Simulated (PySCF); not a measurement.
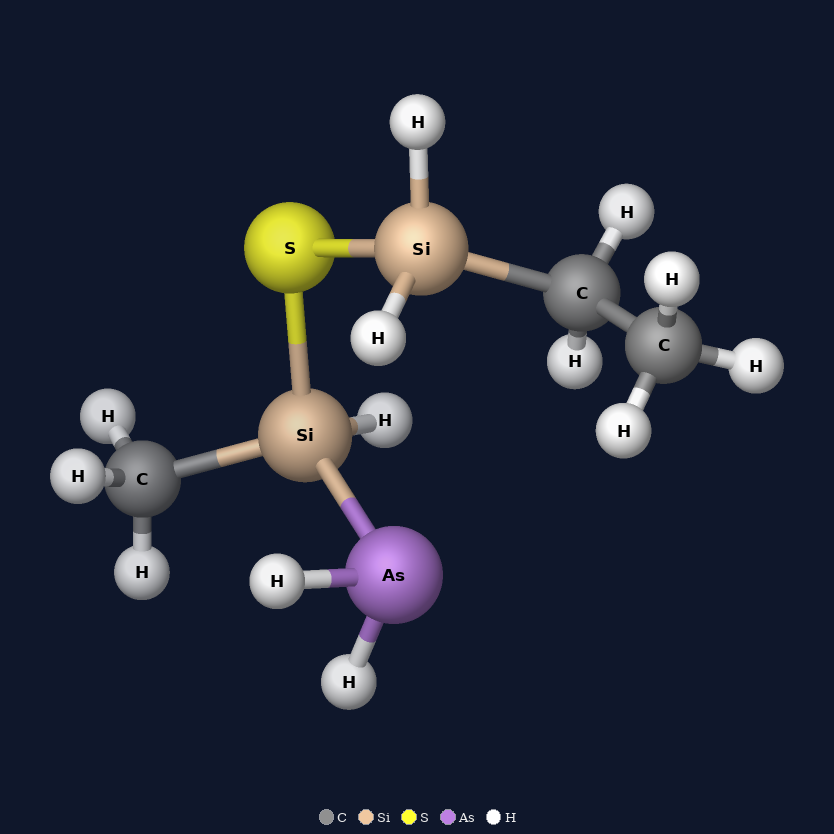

The picture shows a molecular structure as a ball-and-stick model.

The computed structure is the end point of a GFN2-xTB optimisation. No frequency run is at hand to confirm it as a minimum.

Count the atoms of each element.

Answer. C₃H₁₃AsSSi₂, 20 atoms: 3 carbon, 13 hydrogen, 1 arsenic, 1 sulfur and 2 silicon.

Give the symmetry (Schoenflies symbol).

Answer. C1.

Describe its rings.

Answer. It has no ring.

The parts below concern this one geometry. Atoms keep their numbers from picture to picture.

**Shape**

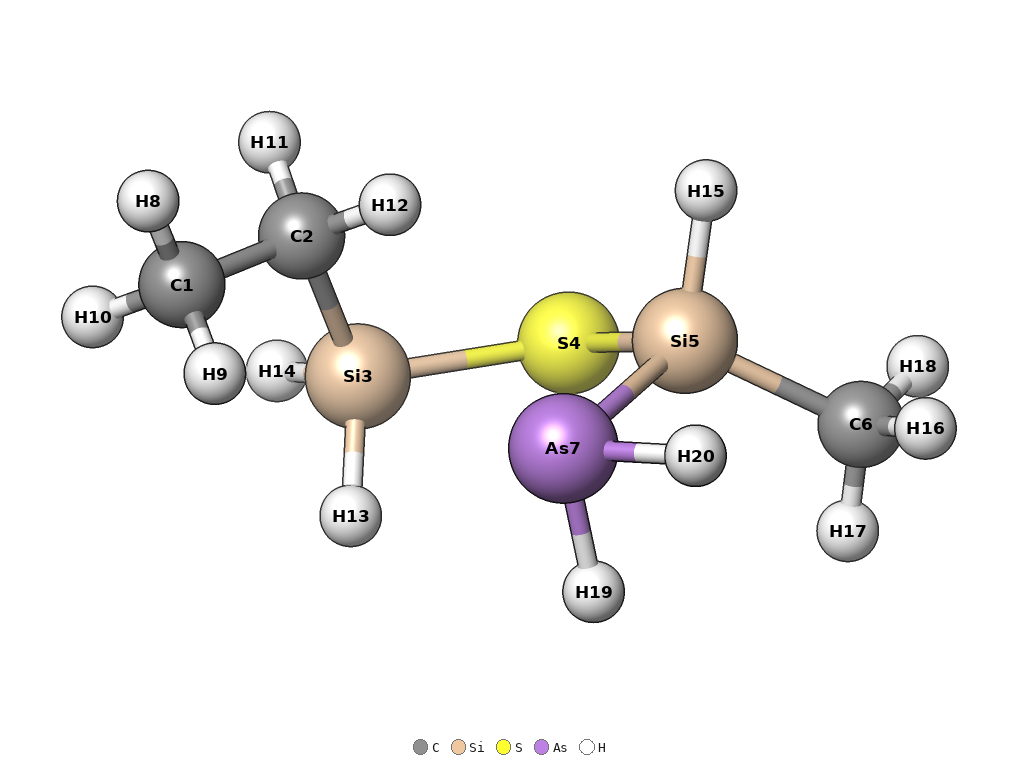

Numbered structure. No frequency run is at hand to confirm it as a minimum.

How are the neighbours of atom 6 arranged?

Answer. C6 has 4 neighbours (Si5 at 1.90, H16 at 1.09, H17 at 1.09, H18 at 1.09 Å); the arrangement is tetrahedral.

What is the geometry at S4?

Answer. S4 has 2 neighbours (Si3 at 2.14, Si5 at 2.18 Å); the arrangement is bent.

What is the geometry at C2?

Answer. C2 has 4 neighbours (C1 at 1.52, Si3 at 1.90, H11 at 1.09, H12 at 1.10 Å); the arrangement is tetrahedral.

What is the geometry at Si3?

Answer. Si3 has 4 neighbours (C2 at 1.90, S4 at 2.14, H13 at 1.47, H14 at 1.46 Å); the arrangement is tetrahedral.

Which bond is the longest?

Answer. Si5–As7, 2.342 Å.

What is the dihedral angle Si3–S4–Si5–C6?

Answer. 145° in size, that is anticlinal.

**Electronic properties**

No frequency run is at hand to confirm it as a minimum. Properties computed with PBE0/pcSseg-1, gas phase (PySCF 2.14.0).

Predict the main results.

- dipole moment: 1.69 D
- HOMO energy (Kohn–Sham orbital): −7.02 eV
- LUMO energy (Kohn–Sham orbital): −0.21 eV
- HOMO–LUMO gap: 6.81 eV

**NMR shielding**

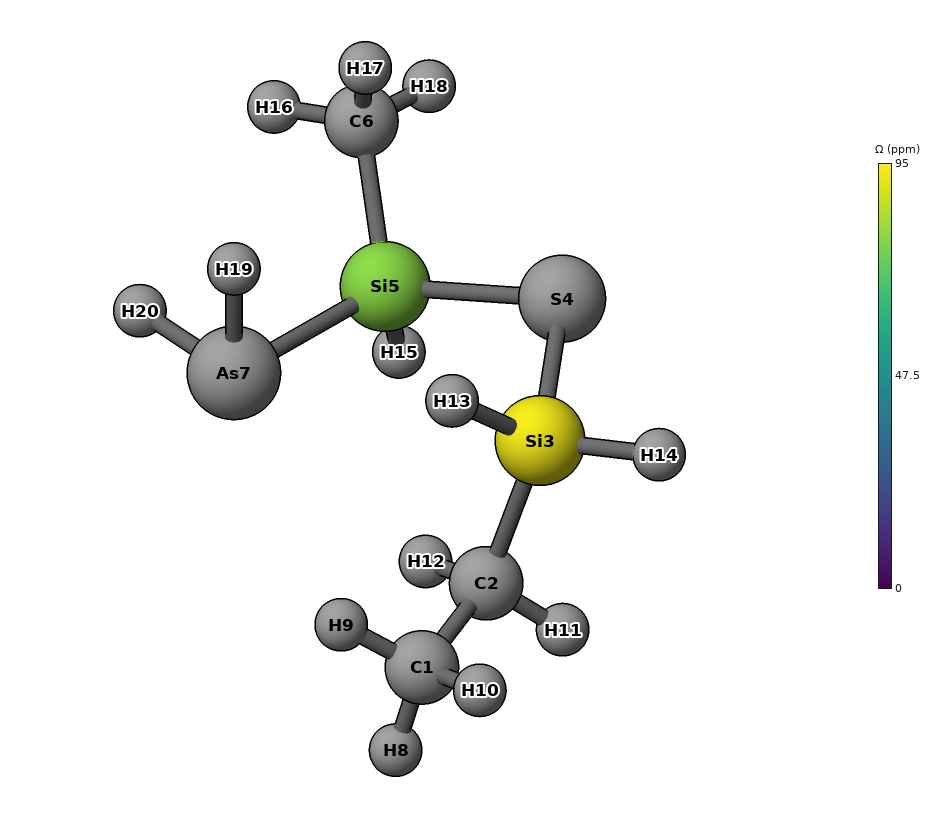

The Si atoms are coloured by the span of their shielding tensor. No frequency run is at hand to confirm it as a minimum. Method: GIAO PBE0/pcSseg-1 NMR shielding, non-relativistic, gas phase (PySCF 2.14.0). Principal shieldings σ11 ≤ σ22 ≤ σ33, span Ω = σ33 − σ11, skew κ = 3(σiso − σ22)/Ω.

Which Si atom has the most anisotropic shielding?

Answer. Si3, with a span of 93 ppm.

Give the shielding tensors of the Si atoms.

```csv
atom,σ11,σ22,σ33,σiso,Ω,κ
Si3,326.5,378.4,419.2,374.7,92.7,−0.12
Si5,296.2,360.3,374.3,343.6,78.1,−0.64
```

Shieldings and span in ppm.

**Charges**

The questions are on IAO charges. No frequency run is at hand to confirm it as a minimum. Method: PBE0/pcSseg-1, gas phase (PySCF 2.14.0).

Which atom carries the highest charge (most positive or least negative)?

Answer. Si3 (0.68 e).

And the lowest?

Answer. C6 (−0.71 e).

Give the IAO charges atom by atom.

| atom | value (e) |
| --- | --- |
| C1 | −0.41 |
| C2 | −0.53 |
| Si3 | 0.68 |
| S4 | −0.44 |
| Si5 | 0.64 |
| C6 | −0.71 |
| As7 | −0.05 |
| H8 | 0.14 |
| H9 | 0.14 |
| H10 | 0.13 |
| H11 | 0.15 |
| H12 | 0.14 |
| H13 | −0.13 |
| H14 | −0.11 |
| H15 | −0.12 |
| H16 | 0.16 |
| H17 | 0.16 |
| H18 | 0.17 |
| H19 | −0.01 |
| H20 | −0.01 |

The geometry is semi-empirical. Around As, Si such bond lengths and angles can be off by a tenth of an ångström or more and by several degrees, and values that hang on the shape move with them.

The PBE0/pcSseg-1 NMR shielding run behind this (20 atoms in its input) took 50 s (wall time) on one thread of Arm Neoverse V2, with a peak memory of 0.97 GiB. The host was shared with other jobs.
